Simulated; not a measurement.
A series of calculations on C₂H₅N

Part 1: Relaxation

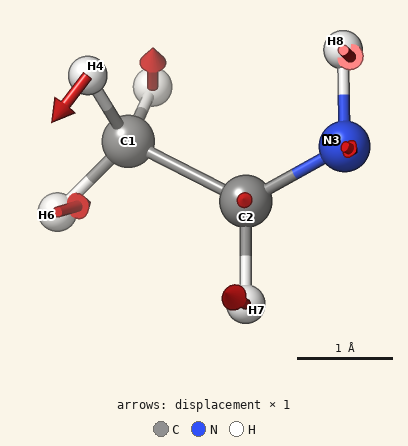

This is a relaxation of C2H5N. The starting structure is drawn; red arrows show the displacements, at their true length. The two geometries are superimposed by the best rigid fit.

Style: ball-and-stick. Shown at a tilt.

The run was meant to prepare an end point of a later path (torsion) calculation, from a guessed geometry; whether the relaxed structure still is that end point isn't judged here.

The calculation used RKS PBE0-D4/STO-3G. Set-up: no spin polarisation; force threshold 0.015 eV/Å; at most 40 steps.

**Atoms of which element are displaced furthest, and by how much?**

Hydrogen: up to 0.64 Å, against 0.21 Å for nitrogen.

**Describe the change and its energy.**

The largest move after the best rigid fit is that of an H atom, 0.64 Å. By element the largest moves are H 0.64 Å, N 0.21 Å, C 0.15 Å. Some distances before and after: H–N 1.021 → 1.074 Å, C–N 1.253 → 1.305 Å, C–C 1.501 → 1.528 Å, C–H 1.090 → 1.100 Å. Bond angles that change, for instance: C–N–H 114.8° → 105.9°. Among other motions, groups turn about C–C by about 60°. Over 20 accepted moves (23 points after the start) the energy falls by 28.8 kJ/mol. Largest force component: 3.2 eV/Å at the start, 0.0038 eV/Å at the end. The line search rejected the trial steps at points 15, 19, 21 of the run, counted from 0. The forces were under the threshold at step 6 (counted from 0), but the run went on from there.

Limits of the set-up: STO-3G is a minimal basis, so the numbers are rough.

Part 2: Relaxation

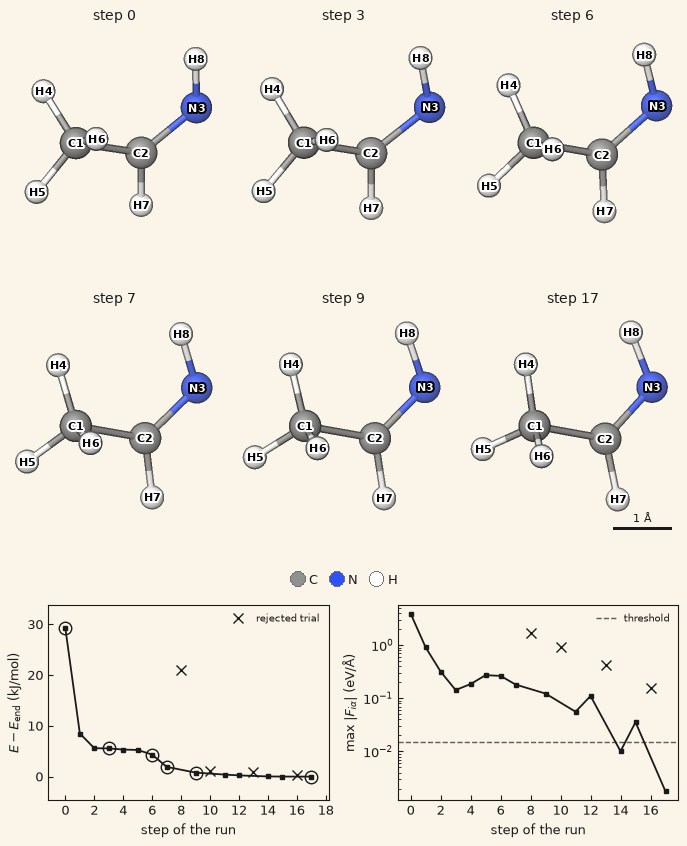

Frames of a relaxation of C₂H₅N, marked on the history of the run. Style: ball-and-stick. Shown at a tilt.

The run was meant to prepare an end point of a later path (torsion) calculation, from a guessed geometry; whether the relaxed structure still is that end point isn't judged here.

These are results of an electronic-structure code, RKS PBE0-D4/STO-3G, not measurements. (no spin polarisation; force threshold 0.015 eV/Å; at most 40 steps)

### Describe the path.

The atom that moves furthest after the best rigid fit is H4 (0.65 Å). By element the largest moves are H 0.65 Å, N 0.20 Å, C 0.16 Å. Some distances before and after: N3–H8 1.021 → 1.074 Å, C2–N3 1.253 → 1.305 Å, C1–C2 1.501 → 1.528 Å, C1–H4 1.090 → 1.098 Å. Among the angles between lasting bonds that change: C2–N3–H8 114.8° → 105.9°. Among other motions, groups turn about C1–C2 by about 60°. After 13 accepted moves (17 points after the start) the energy has fallen by 29.2 kJ/mol. Largest force component: 3.9 eV/Å at the start, 0.0018 eV/Å at the end. The line search rejected the trial steps at points 8, 10, 13, 16 of the run, counted from 0. The forces were under the threshold at step 14 (counted from 0), but the run went on from there. Cost: 13 s on 1 thread of Arm Neoverse V2, with other jobs on the host, peak memory 0.095 GiB. From step 0 to 3: N and H atoms move most (0.08 Å), energy −23.6 kJ/mol. From step 3 to 6: H atoms move most (0.18 Å), energy −1.22 kJ/mol. From step 6 to 7: H atoms move most (0.20 Å), energy −2.42 kJ/mol. From step 7 to 9: H6 moves most (0.10 Å), energy −1.13 kJ/mol. From step 9 to 17: H atoms move most (0.16 Å), energy −0.79 kJ/mol.

| step | E − E(0), kJ/mol | largest force component, eV/Å | note |
| --- | --- | --- | --- |
| 0 | 0.00 | 3.9217 |  |
| 1 | -20.70 | 0.9093 |  |
| 2 | -23.60 | 0.3187 |  |
| 3 | -23.63 | 0.1431 |  |
| 4 | -23.86 | 0.1858 |  |
| 5 | -23.94 | 0.2728 |  |
| 6 | -24.85 | 0.2643 |  |
| 7 | -27.27 | 0.1818 |  |
| 8 | -8.11 | 1.6817 | rejected |
| 9 | -28.40 | 0.1229 |  |
| 10 | -28.06 | 0.9388 | rejected |
| 11 | -28.79 | 0.0560 |  |
| 12 | -28.95 | 0.1107 |  |
| 13 | -28.21 | 0.4254 | rejected |
| 14 | -29.15 | 0.0101 |  |
| 15 | -29.18 | 0.0356 |  |
| 16 | -28.84 | 0.1596 | rejected |
| 17 | -29.19 | 0.0018 |  |

Limits of the set-up: STO-3G is a minimal basis, so the numbers are rough.

Part 3: Path

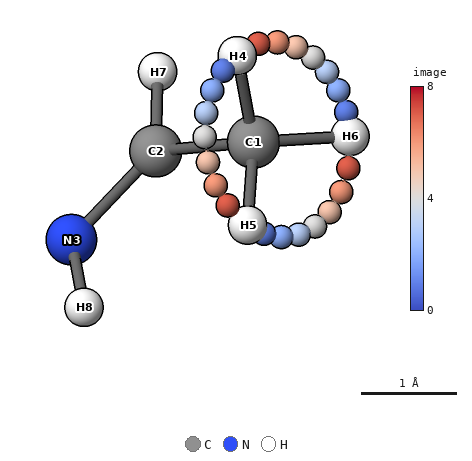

NEB run on C2H5N. Images are numbered from 0 (start) to 8 (end). The start is drawn whole; smaller spheres mark the moving atoms (H) in the later images, joined by lines and coloured by the number of the image. The picture is a ball-and-stick view, seen from a free direction.

Computed with an electronic-structure code, RKS PBE0-D4/STO-3G. Settings: 7 movable images; climbing image; force threshold 0.05 eV/Å; iteration limit 60; starting path by image-dependent pair potential.

Q: Describe the path and its energy.

A: The motion is a rotation about the C1–C2 bond by about 120°. No bond forms or breaks between the ends. The two ends have the same energy, and the highest point, image 4, lies 5.07 kJ/mol above the start. The band converged in 5 iterations, with a climbing image at the top. At the top, the vibrational analysis gives one imaginary mode (170i cm⁻¹), as a transition state must have.

Limits of the set-up: STO-3G is a minimal basis, so the numbers are rough.

Cost: 26 s on 1 thread of Arm Neoverse V2, on a shared host, peak memory 0.081 GiB.
